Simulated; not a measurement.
## Electronic structure of LaTi19N20 (slab) in real space

```
CELL_PARAMETERS angstrom
5.99627 0.00000 0.00000
0.00000 5.99627 0.00000
0.00000 0.00000 22.48000
ATOMIC_POSITIONS crystal
Ti 0.00000 0.00000 0.30841
N 0.25020 0.25020 0.30375
Ti 0.00000 0.50000 0.31227
N 0.25020 0.74980 0.30375
Ti 0.50000 0.00000 0.31227
N 0.74980 0.25020 0.30375
Ti 0.50000 0.50000 0.31224
N 0.74980 0.74980 0.30375
Ti 0.25648 0.25648 0.40040
N 0.50000 0.50000 0.40347
Ti 0.25648 0.74352 0.40040
N 0.50000 0.00000 0.40239
Ti 0.74352 0.25648 0.40040
N 0.00000 0.50000 0.40239
Ti 0.74352 0.74352 0.40040
N 0.00000 0.00000 0.39300
La 0.00000 0.00000 0.50000
N 0.26918 0.26918 0.50000
Ti 0.00000 0.50000 0.50000
N 0.26918 0.73082 0.50000
Ti 0.50000 0.00000 0.50000
N 0.73082 0.26918 0.50000
Ti 0.50000 0.50000 0.50000
N 0.73082 0.73082 0.50000
Ti 0.25648 0.25648 0.59960
N 0.50000 0.50000 0.59653
Ti 0.25648 0.74352 0.59960
N 0.50000 0.00000 0.59761
Ti 0.74352 0.25648 0.59960
N 0.00000 0.50000 0.59761
Ti 0.74352 0.74352 0.59960
N 0.00000 0.00000 0.60700
Ti 0.00000 0.00000 0.69159
N 0.25020 0.25020 0.69625
Ti 0.00000 0.50000 0.68773
N 0.25020 0.74980 0.69625
Ti 0.50000 0.00000 0.68773
N 0.74980 0.25020 0.69625
Ti 0.50000 0.50000 0.68776
N 0.74980 0.74980 0.69625
```

Computed without spin polarisation.

All numbers below come from DFT PBE, scalar-relativistic, plane waves, PAW.

Core electrons are frozen (PAW), and the valence fields are smoothed inside the atomic spheres.

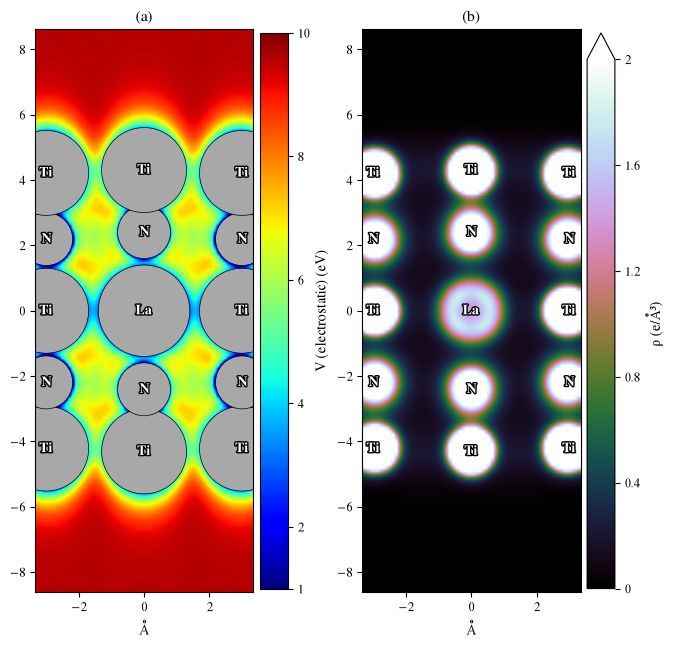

Figure 1. (a) electrostatic potential energy of an electron; (b) valence charge density (pseudo) on the (010) plane of the calculation cell, a cut from vacuum to vacuum. Grey discs cover the atomic cores in the potential map.

**Interpret the plot.**

The plane passes through Ti, N and La nuclei. Ti–N (1.90 Å): the density is about 0.9 e/Å³ at the midpoint. Ti–N (2.03 Å): ρ at the midpoint is about 0.63 e/Å³. The density dies away to nearly zero in the vacuum. Outside the cores the potential energy rises away from the atoms and is highest in the vacuum; its zero is arbitrary.

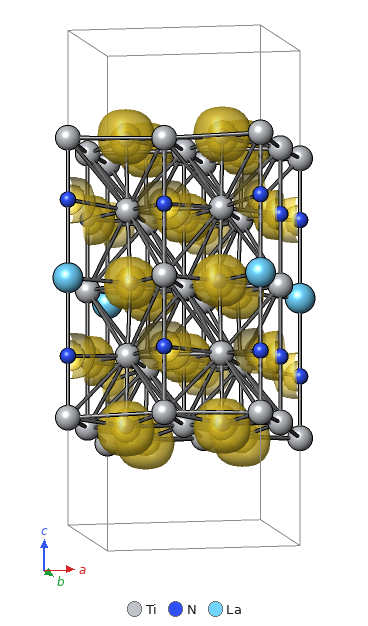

Figure 2. Isosurface of the electron localisation function at 0.75 (yellow), seen at an oblique angle. Only the valence region is drawn (cores and ρ < 0.01 e/Å³ removed). Sticks mark near contacts.

**Identify the bonds, lone pairs and shells in this picture.**

At this value the surface marks out 20 regions wrapped around N (the valence shell of each), counted in one cell of 40 atoms. Counts are for one cell; the picture repeats the cell along the surface. Profiles from the grid: Ti–N (1.90 Å): the ELF peaks at about 0.85 in the valence shell of N, 0.6 Å from its nucleus, and is about 0.35 at the midpoint. La–N (2.28 Å): the ELF peaks at about 0.80 in the valence shell of N, 0.6 Å from its nucleus, and drops to about 0.25 between the two atoms; no shared electron pair shows on this line.

**Does the calculation give a band gap?**

It is metallic or semimetallic at this level of theory: no gap opens.

Timing: the PBE relaxation behind this (40 atoms in its input) took 5.1 min (wall time) on 4 threads of Intel Xeon Platinum 8375C (Ice Lake), with a peak memory of 3.9 GiB. The command was `dft run input.yaml --threads 4 --pin off --max-ram 14336MiB --backend cpu --events-out ev --progress --plain --runs-dir out`. The host was shared, so the time is rough. The program was a development build.
